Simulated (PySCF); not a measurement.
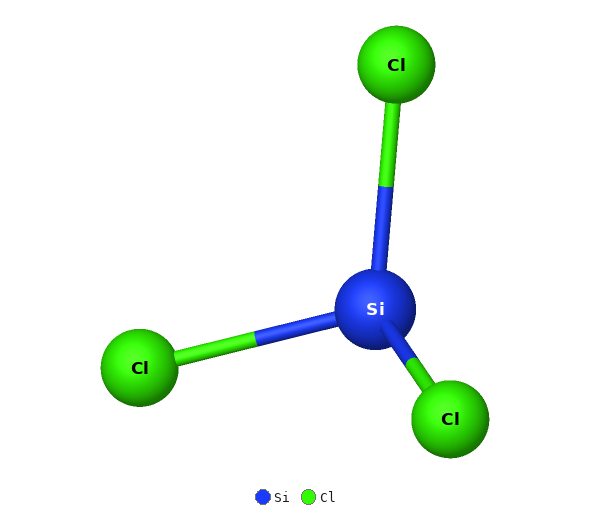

The species is neutral and a spin doublet. Sticks follow a distance rule. Harmonic vibrations computed with UKS-based PBE0, Si def2-TZVP, Cl def2-TZVP; non-relativistic; density fitting (PySCF 2.14.0) at a stationary point of the same level.

### How many imaginary frequencies does it have?

A minimum: no imaginary frequency, and the lowest mode lies at 163 cm⁻¹.

### How many vibrational modes are there, and where do they lie?

6 modes: 163, 163, 240, 475, 591, 591 cm⁻¹.

Run time: the PySCF run behind this (4 atoms in its input) needed 47 s of wall time on 8 threads (processor not recorded).
